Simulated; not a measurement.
**Molecular dynamics, with input and output: CH5BCl (part 1 of 3)**

The run: molecular dynamics of CH5BCl, multiplicity 2. Method and program: UKS B3LYP-D4/def2-SVP.

It belongs to a series of runs on one base structure; here: dynamics from the highest image of the converged band. Figures and captions count atoms from 1; the log counts them from 0 in places.

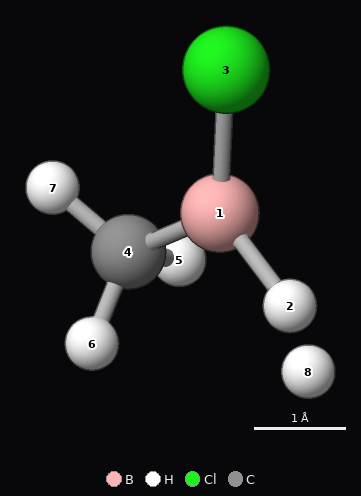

*The input geometry (ball-and-stick view, seen at a tilt; atoms are numbered from 1 in the order of the input).*

Input file:
```yaml
crystal:
  periodic: [false, false, false]
  atoms:
    - { symbol: B, position_ang: [-0.003056, -0.169966, -0.048429] }
    - { symbol: H, position_ang: [0.008554, -0.084272, 1.392943] }
    - { symbol: Cl, position_ang: [1.579157, -0.136616, -0.789463] }
    - { symbol: C, position_ang: [-1.352398, 0.004293, -0.797483] }
    - { symbol: H, position_ang: [-1.857804, -0.980738, -0.816856] }
    - { symbol: H, position_ang: [-2.027523, 0.672818, -0.236999] }
    - { symbol: H, position_ang: [-1.255561, 0.359509, -1.835712] }
    - { symbol: H, position_ang: [0.01433, 0.334971, 2.286298] }
magnetization:
  spin_polarized: true
  initial_magnetization: 1
basis:
  gaussian: { orbitals: def2-SVP }
hamiltonian:
  xc: b3lyp
  dispersion: d4
md:
  timestep: 0.5
  n_steps: 200
  ensemble: nve
  temperature: 300.0
  initial_velocities: maxwell_boltzmann
  seed: 2173
```

Launched with:
```bash
dft run input.yaml --threads 2 --pin off --max-ram 3072MiB --backend cpu --events-out ev --progress --plain --runs-dir out
```

Output:
```
Engine: dft, aarch64-unknown-linux-gnu
Functional definition: B3LYP
  parameter a0 = 0.2
  parameter ax = 0.72
  parameter ac = 0.81
  exchange = (1 - a0 - ax)*slater_x + ax*b88_x + a0*exact_x
  correlation = (1 - ac)*vwn_rpa_c + ac*lyp_c
776 factors; integrals over basis functions are off by at most 3.9e-4 eV
mean field evaluation 1: about -14306.2497 eV, gradient 3.1e1 eV
mean field evaluation 2: about -14304.1307 eV, gradient 3.5e1 eV
mean field evaluation 4: about -14310.9723 eV, gradient 1.7e0 eV
mean field evaluation 8: about -14311.0094 eV, gradient 8.4e-2 eV
mean field evaluation 16: about -14311.0094 eV, gradient 4.4e-5 eV
mean field -14311.00943680 eV, -525.9198964519 hartree, gradient 4.4e-5 eV, S^2 0.757810; 0 other end points of the search recorded, 0 dependent functions left out
the calculation of the forces begins
reference -14311.00967890 eV, -525.9199053489 hartree; 17, 16 occupied and 54, 55 virtual orbitals, 776 factors
md step     0: t =     0.00 fs  T =   300.0 K  F+E_penalty+E_count = -14311.22171799 eV  E_kin = 0.232668 eV  conserved = -14310.98904999 eV  (29 SCF iters)
these checks for a lower state are left out or cut short: starts, cluster_reference, orbital_swaps, neighbouring_geometries, increment
776 factors; integrals over basis functions are off by at most 4.0e-4 eV
mean field -14311.00452706 eV, -525.9197160221 hartree, gradient 2.3e-5 eV, S^2 0.757872; 0 other end points of the search recorded, 0 dependent functions left out
the calculation of the forces begins
reference -14311.00476912 eV, -525.9197249177 hartree; 17, 16 occupied and 54, 55 virtual orbitals, 776 factors
md step     1: t =     0.50 fs  T =   294.9 K  F+E_penalty+E_count = -14311.21773551 eV  E_kin = 0.228737 eV  conserved = -14310.98899839 eV  (27 SCF iters, 3 dispersion substeps)
[... from here on the SCF iterations and repeated set-up lines of each step are left out, up to the last step ...]
md step     2: t =     1.00 fs  T =   280.7 K  F+E_penalty+E_count = -14311.20654262 eV  E_kin = 0.217667 eV  conserved = -14310.98887542 eV  (27 SCF iters, 3 dispersion substeps)
md step     3: t =     1.50 fs  T =   259.6 K  F+E_penalty+E_count = -14311.19005120 eV  E_kin = 0.201335 eV  conserved = -14310.98871635 eV  (27 SCF iters, 3 dispersion substeps)
md step     4: t =     2.00 fs  T =   234.9 K  F+E_penalty+E_count = -14311.17076248 eV  E_kin = 0.182205 eV  conserved = -14310.98855711 eV  (27 SCF iters, 3 dispersion substeps)
md step     5: t =     2.50 fs  T =   209.9 K  F+E_penalty+E_count = -14311.15119480 eV  E_kin = 0.162768 eV  conserved = -14310.98842714 eV  (27 SCF iters, 3 dispersion substeps)
md step     6: t =     3.00 fs  T =   187.0 K  F+E_penalty+E_count = -14311.13340651 eV  E_kin = 0.145060 eV  conserved = -14310.98834658 eV  (27 SCF iters, 3 dispersion substeps)
md step     7: t =     3.50 fs  T =   168.1 K  F+E_penalty+E_count = -14311.11867213 eV  E_kin = 0.130348 eV  conserved = -14310.98832424 eV  (27 SCF iters, 3 dispersion substeps)
md step     8: t =     4.00 fs  T =   153.4 K  F+E_penalty+E_count = -14311.10734194 eV  E_kin = 0.118985 eV  conserved = -14310.98835693 eV  (27 SCF iters, 3 dispersion substeps)
md step     9: t =     4.50 fs  T =   142.4 K  F+E_penalty+E_count = -14311.09889995 eV  E_kin = 0.110471 eV  conserved = -14310.98842885 eV  (28 SCF iters, 3 dispersion substeps)
md step    10: t =     5.00 fs  T =   133.7 K  F+E_penalty+E_count = -14311.09222721 eV  E_kin = 0.103715 eV  conserved = -14310.98851216 eV  (28 SCF iters, 3 dispersion substeps)
md step    11: t =     5.50 fs  T =   125.7 K  F+E_penalty+E_count = -14311.08605215 eV  E_kin = 0.097481 eV  conserved = -14310.98857112 eV  (28 SCF iters, 3 dispersion substeps)
md step    12: t =     6.00 fs  T =   117.3 K  F+E_penalty+E_count = -14311.07951228 eV  E_kin = 0.090940 eV  conserved = -14310.98857208 eV  (28 SCF iters, 3 dispersion substeps)
md step    13: t =     6.50 fs  T =   108.5 K  F+E_penalty+E_count = -14311.07266604 eV  E_kin = 0.084167 eV  conserved = -14310.98849857 eV  (29 SCF iters, 3 dispersion substeps)
md step    14: t =     7.00 fs  T =   101.0 K  F+E_penalty+E_count = -14311.06672122 eV  E_kin = 0.078355 eV  conserved = -14310.98836600 eV  (28 SCF iters, 3 dispersion substeps)
md step    15: t =     7.50 fs  T =    97.4 K  F+E_penalty+E_count = -14311.06376714 eV  E_kin = 0.075542 eV  conserved = -14310.98822504 eV  (28 SCF iters, 3 dispersion substeps)
md step    16: t =     8.00 fs  T =   100.4 K  F+E_penalty+E_count = -14311.06598030 eV  E_kin = 0.077837 eV  conserved = -14310.98814330 eV  (28 SCF iters, 3 dispersion substeps)
md step    17: t =     8.50 fs  T =   111.4 K  F+E_penalty+E_count = -14311.07458572 eV  E_kin = 0.086414 eV  conserved = -14310.98817206 eV  (28 SCF iters, 3 dispersion substeps)
md step    18: t =     9.00 fs  T =   129.9 K  F+E_penalty+E_count = -14311.08908298 eV  E_kin = 0.100767 eV  conserved = -14310.98831605 eV  (28 SCF iters, 3 dispersion substeps)
md step    19: t =     9.50 fs  T =   153.0 K  F+E_penalty+E_count = -14311.10718046 eV  E_kin = 0.118651 eV  conserved = -14310.98852977 eV  (29 SCF iters, 3 dispersion substeps)
md step    20: t =    10.00 fs  T =   176.3 K  F+E_penalty+E_count = -14311.12549738 eV  E_kin = 0.136755 eV  conserved = -14310.98874194 eV  (31 SCF iters, 3 dispersion substeps)
md step    21: t =    10.50 fs  T =   195.7 K  F+E_penalty+E_count = -14311.14067628 eV  E_kin = 0.151786 eV  conserved = -14310.98889010 eV  (29 SCF iters, 3 dispersion substeps)
md step    22: t =    11.00 fs  T =   208.2 K  F+E_penalty+E_count = -14311.15037994 eV  E_kin = 0.161437 eV  conserved = -14310.98894256 eV  (28 SCF iters, 3 dispersion substeps)
md step    23: t =    11.50 fs  T =   212.6 K  F+E_penalty+E_count = -14311.15380349 eV  E_kin = 0.164902 eV  conserved = -14310.98890138 eV  (28 SCF iters, 3 dispersion substeps)
md step    24: t =    12.00 fs  T =   210.0 K  F+E_penalty+E_count = -14311.15165034 eV  E_kin = 0.162858 eV  conserved = -14310.98879254 eV  (30 SCF iters, 3 dispersion substeps)
md step    25: t =    12.50 fs  T =   202.5 K  F+E_penalty+E_count = -14311.14573505 eV  E_kin = 0.157082 eV  conserved = -14310.98865275 eV  (29 SCF iters, 3 dispersion substeps)
md step    26: t =    13.00 fs  T =   193.2 K  F+E_penalty+E_count = -14311.13838171 eV  E_kin = 0.149862 eV  conserved = -14310.98851982 eV  (28 SCF iters, 3 dispersion substeps)
md step    27: t =    13.50 fs  T =   184.8 K  F+E_penalty+E_count = -14311.13178202 eV  E_kin = 0.143357 eV  conserved = -14310.98842501 eV  (29 SCF iters, 3 dispersion substeps)
md step    28: t =    14.00 fs  T =   179.4 K  F+E_penalty+E_count = -14311.12749195 eV  E_kin = 0.139104 eV  conserved = -14310.98838842 eV  (29 SCF iters, 3 dispersion substeps)
md step    29: t =    14.50 fs  T =   177.6 K  F+E_penalty+E_count = -14311.12614176 eV  E_kin = 0.137725 eV  conserved = -14310.98841670 eV  (28 SCF iters, 3 dispersion substeps)
md step    30: t =    15.00 fs  T =   179.0 K  F+E_penalty+E_count = -14311.12734861 eV  E_kin = 0.138847 eV  conserved = -14310.98850194 eV  (28 SCF iters, 3 dispersion substeps)
md step    31: t =    15.50 fs  T =   182.1 K  F+E_penalty+E_count = -14311.12982244 eV  E_kin = 0.141201 eV  conserved = -14310.98862098 eV  (28 SCF iters, 3 dispersion substeps)
md step    32: t =    16.00 fs  T =   184.3 K  F+E_penalty+E_count = -14311.13167884 eV  E_kin = 0.142942 eV  conserved = -14310.98873699 eV  (28 SCF iters, 3 dispersion substeps)
md step    33: t =    16.50 fs  T =   183.3 K  F+E_penalty+E_count = -14311.13098612 eV  E_kin = 0.142182 eV  conserved = -14310.98880407 eV  (28 SCF iters, 3 dispersion substeps)
md step    34: t =    17.00 fs  T =   177.6 K  F+E_penalty+E_count = -14311.12653092 eV  E_kin = 0.137747 eV  conserved = -14310.98878391 eV  (28 SCF iters, 3 dispersion substeps)
md step    35: t =    17.50 fs  T =   167.5 K  F+E_penalty+E_count = -14311.11855532 eV  E_kin = 0.129889 eV  conserved = -14310.98866628 eV  (28 SCF iters, 3 dispersion substeps)
md step    36: t =    18.00 fs  T =   155.4 K  F+E_penalty+E_count = -14311.10897576 eV  E_kin = 0.120495 eV  conserved = -14310.98848124 eV  (28 SCF iters, 3 dispersion substeps)
md step    37: t =    18.50 fs  T =   145.1 K  F+E_penalty+E_count = -14311.10083410 eV  E_kin = 0.112542 eV  conserved = -14310.98829173 eV  (28 SCF iters, 3 dispersion substeps)
md step    38: t =    19.00 fs  T =   140.6 K  F+E_penalty+E_count = -14311.09721904 eV  E_kin = 0.109050 eV  conserved = -14310.98816880 eV  (28 SCF iters, 3 dispersion substeps)
md step    39: t =    19.50 fs  T =   144.4 K  F+E_penalty+E_count = -14311.10012780 eV  E_kin = 0.111969 eV  conserved = -14310.98815882 eV  (29 SCF iters, 3 dispersion substeps)
md step    40: t =    20.00 fs  T =   156.6 K  F+E_penalty+E_count = -14311.10974494 eV  E_kin = 0.121483 eV  conserved = -14310.98826207 eV  (29 SCF iters, 3 dispersion substeps)
md step    41: t =    20.50 fs  T =   175.3 K  F+E_penalty+E_count = -14311.12441713 eV  E_kin = 0.135979 eV  conserved = -14310.98843821 eV  (29 SCF iters, 3 dispersion substeps)
md step    42: t =    21.00 fs  T =   196.8 K  F+E_penalty+E_count = -14311.14122453 eV  E_kin = 0.152592 eV  conserved = -14310.98863245 eV  (31 SCF iters, 3 dispersion substeps)
md step    43: t =    21.50 fs  T =   216.6 K  F+E_penalty+E_count = -14311.15678268 eV  E_kin = 0.167985 eV  conserved = -14310.98879765 eV  (30 SCF iters, 3 dispersion substeps)
md step    44: t =    22.00 fs  T =   231.1 K  F+E_penalty+E_count = -14311.16810323 eV  E_kin = 0.179208 eV  conserved = -14310.98889503 eV  (30 SCF iters, 3 dispersion substeps)
md step    45: t =    22.50 fs  T =   238.4 K  F+E_penalty+E_count = -14311.17376792 eV  E_kin = 0.184873 eV  conserved = -14310.98889492 eV  (34 SCF iters, 3 dispersion substeps)
md step    46: t =    23.00 fs  T =   239.7 K  F+E_penalty+E_count = -14311.17473342 eV  E_kin = 0.185915 eV  conserved = -14310.98881829 eV  (34 SCF iters, 3 dispersion substeps)
md step    47: t =    23.50 fs  T =   237.8 K  F+E_penalty+E_count = -14311.17311086 eV  E_kin = 0.184390 eV  conserved = -14310.98872108 eV  (30 SCF iters, 3 dispersion substeps)
md step    48: t =    24.00 fs  T =   234.6 K  F+E_penalty+E_count = -14311.17055667 eV  E_kin = 0.181924 eV  conserved = -14310.98863228 eV  (31 SCF iters, 3 dispersion substeps)
md step    49: t =    24.50 fs  T =   231.6 K  F+E_penalty+E_count = -14311.16815787 eV  E_kin = 0.179603 eV  conserved = -14310.98855468 eV  (31 SCF iters, 3 dispersion substeps)
md step    50: t =    25.00 fs  T =   230.0 K  F+E_penalty+E_count = -14311.16683161 eV  E_kin = 0.178344 eV  conserved = -14310.98848728 eV  (31 SCF iters, 3 dispersion substeps)
md step    51: t =    25.50 fs  T =   230.8 K  F+E_penalty+E_count = -14311.16745318 eV  E_kin = 0.179013 eV  conserved = -14310.98843983 eV  (30 SCF iters, 3 dispersion substeps)
md step    52: t =    26.00 fs  T =   235.0 K  F+E_penalty+E_count = -14311.17065763 eV  E_kin = 0.182222 eV  conserved = -14310.98843594 eV  (29 SCF iters, 3 dispersion substeps)
md step    53: t =    26.50 fs  T =   242.3 K  F+E_penalty+E_count = -14311.17643234 eV  E_kin = 0.187934 eV  conserved = -14310.98849869 eV  (28 SCF iters, 3 dispersion substeps)
md step    54: t =    27.00 fs  T =   251.6 K  F+E_penalty+E_count = -14311.18376273 eV  E_kin = 0.195138 eV  conserved = -14310.98862452 eV  (29 SCF iters, 3 dispersion substeps)
md step    55: t =    27.50 fs  T =   260.4 K  F+E_penalty+E_count = -14311.19070945 eV  E_kin = 0.201942 eV  conserved = -14310.98876783 eV  (29 SCF iters, 3 dispersion substeps)
md step    56: t =    28.00 fs  T =   266.0 K  F+E_penalty+E_count = -14311.19512129 eV  E_kin = 0.206265 eV  conserved = -14310.98885618 eV  (29 SCF iters, 3 dispersion substeps)
md step    57: t =    28.50 fs  T =   266.8 K  F+E_penalty+E_count = -14311.19572942 eV  E_kin = 0.206896 eV  conserved = -14310.98883306 eV  (29 SCF iters, 3 dispersion substeps)
md step    58: t =    29.00 fs  T =   263.4 K  F+E_penalty+E_count = -14311.19298572 eV  E_kin = 0.204290 eV  conserved = -14310.98869577 eV  (28 SCF iters, 3 dispersion substeps)
md step    59: t =    29.50 fs  T =   258.6 K  F+E_penalty+E_count = -14311.18907913 eV  E_kin = 0.200579 eV  conserved = -14310.98850009 eV  (29 SCF iters, 3 dispersion substeps)
md step    60: t =    30.00 fs  T =   256.2 K  F+E_penalty+E_count = -14311.18705716 eV  E_kin = 0.198729 eV  conserved = -14310.98832833 eV  (30 SCF iters, 3 dispersion substeps)
md step    61: t =    30.50 fs  T =   259.6 K  F+E_penalty+E_count = -14311.18954545 eV  E_kin = 0.201301 eV  conserved = -14310.98824479 eV  (29 SCF iters, 3 dispersion substeps)
md step    62: t =    31.00 fs  T =   270.1 K  F+E_penalty+E_count = -14311.19777504 eV  E_kin = 0.209507 eV  conserved = -14310.98826822 eV  (29 SCF iters, 3 dispersion substeps)
md step    63: t =    31.50 fs  T =   287.5 K  F+E_penalty+E_count = -14311.21133304 eV  E_kin = 0.222955 eV  conserved = -14310.98837794 eV  (32 SCF iters, 3 dispersion substeps)
md step    64: t =    32.00 fs  T =   309.4 K  F+E_penalty+E_count = -14311.22851311 eV  E_kin = 0.239974 eV  conserved = -14310.98853912 eV  (30 SCF iters, 3 dispersion substeps)
md step    65: t =    32.50 fs  T =   332.8 K  F+E_penalty+E_count = -14311.24684682 eV  E_kin = 0.258125 eV  conserved = -14310.98872150 eV  (30 SCF iters, 3 dispersion substeps)
md step    66: t =    33.00 fs  T =   354.1 K  F+E_penalty+E_count = -14311.26353592 eV  E_kin = 0.274641 eV  conserved = -14310.98889522 eV  (29 SCF iters, 3 dispersion substeps)
md step    67: t =    33.50 fs  T =   369.9 K  F+E_penalty+E_count = -14311.27590100 eV  E_kin = 0.286885 eV  conserved = -14310.98901577 eV  (29 SCF iters, 3 dispersion substeps)
md step    68: t =    34.00 fs  T =   377.9 K  F+E_penalty+E_count = -14311.28211481 eV  E_kin = 0.293090 eV  conserved = -14310.98902525 eV  (29 SCF iters, 3 dispersion substeps)
md step    69: t =    34.50 fs  T =   378.1 K  F+E_penalty+E_count = -14311.28213619 eV  E_kin = 0.293251 eV  conserved = -14310.98888543 eV  (29 SCF iters, 3 dispersion substeps)
md step    70: t =    35.00 fs  T =   373.4 K  F+E_penalty+E_count = -14311.27825260 eV  E_kin = 0.289622 eV  conserved = -14310.98863022 eV  (28 SCF iters, 3 dispersion substeps)
md step    71: t =    35.50 fs  T =   368.9 K  F+E_penalty+E_count = -14311.27446978 eV  E_kin = 0.286085 eV  conserved = -14310.98838436 eV  (27 SCF iters, 3 dispersion substeps)
md step    72: t =    36.00 fs  T =   369.1 K  F+E_penalty+E_count = -14311.27456898 eV  E_kin = 0.286272 eV  conserved = -14310.98829714 eV  (27 SCF iters, 3 dispersion substeps)
md step    73: t =    36.50 fs  T =   375.8 K  F+E_penalty+E_count = -14311.27988305 eV  E_kin = 0.291462 eV  conserved = -14310.98842151 eV  (27 SCF iters, 3 dispersion substeps)
md step    74: t =    37.00 fs  T =   386.6 K  F+E_penalty+E_count = -14311.28851834 eV  E_kin = 0.299849 eV  conserved = -14310.98866887 eV  (27 SCF iters, 3 dispersion substeps)
md step    75: t =    37.50 fs  T =   396.9 K  F+E_penalty+E_count = -14311.29667758 eV  E_kin = 0.307791 eV  conserved = -14310.98888674 eV  (28 SCF iters, 3 dispersion substeps)
md step    76: t =    38.00 fs  T =   402.3 K  F+E_penalty+E_count = -14311.30095757 eV  E_kin = 0.311985 eV  conserved = -14310.98897244 eV  (28 SCF iters, 3 dispersion substeps)
md step    77: t =    38.50 fs  T =   401.1 K  F+E_penalty+E_count = -14311.29996928 eV  E_kin = 0.311058 eV  conserved = -14310.98891150 eV  (28 SCF iters, 3 dispersion substeps)
md step    78: t =    39.00 fs  T =   394.4 K  F+E_penalty+E_count = -14311.29461914 eV  E_kin = 0.305871 eV  conserved = -14310.98874856 eV  (28 SCF iters, 3 dispersion substeps)
md step    79: t =    39.50 fs  T =   385.4 K  F+E_penalty+E_count = -14311.28742879 eV  E_kin = 0.298881 eV  conserved = -14310.98854763 eV  (28 SCF iters, 3 dispersion substeps)
md step    80: t =    40.00 fs  T =   378.0 K  F+E_penalty+E_count = -14311.28152655 eV  E_kin = 0.293153 eV  conserved = -14310.98837359 eV  (28 SCF iters, 3 dispersion substeps)
md step    81: t =    40.50 fs  T =   375.7 K  F+E_penalty+E_count = -14311.27964105 eV  E_kin = 0.291355 eV  conserved = -14310.98828565 eV  (28 SCF iters, 3 dispersion substeps)
md step    82: t =    41.00 fs  T =   380.2 K  F+E_penalty+E_count = -14311.28318684 eV  E_kin = 0.294867 eV  conserved = -14310.98831979 eV  (28 SCF iters, 3 dispersion substeps)
md step    83: t =    41.50 fs  T =   391.0 K  F+E_penalty+E_count = -14311.29170516 eV  E_kin = 0.303248 eV  conserved = -14310.98845725 eV  (28 SCF iters, 3 dispersion substeps)
md step    84: t =    42.00 fs  T =   405.6 K  F+E_penalty+E_count = -14311.30316120 eV  E_kin = 0.314548 eV  conserved = -14310.98861358 eV  (28 SCF iters, 3 dispersion substeps)
md step    85: t =    42.50 fs  T =   421.1 K  F+E_penalty+E_count = -14311.31525723 eV  E_kin = 0.326577 eV  conserved = -14310.98868021 eV  (28 SCF iters, 3 dispersion substeps)
md step    86: t =    43.00 fs  T =   436.4 K  F+E_penalty+E_count = -14311.32705528 eV  E_kin = 0.338442 eV  conserved = -14310.98861338 eV  (30 SCF iters, 3 dispersion substeps)
md step    87: t =    43.50 fs  T =   452.7 K  F+E_penalty+E_count = -14311.33956092 eV  E_kin = 0.351062 eV  conserved = -14310.98849877 eV  (28 SCF iters, 3 dispersion substeps)
```

Cost: the B3LYP-D4/def2-SVP dynamics run behind this (8 atoms in its input) needed 5.3 min on 2 threads of Arm Neoverse V1, with a peak memory of 0.16 GiB. The host was shared with other jobs. The program was a development build.
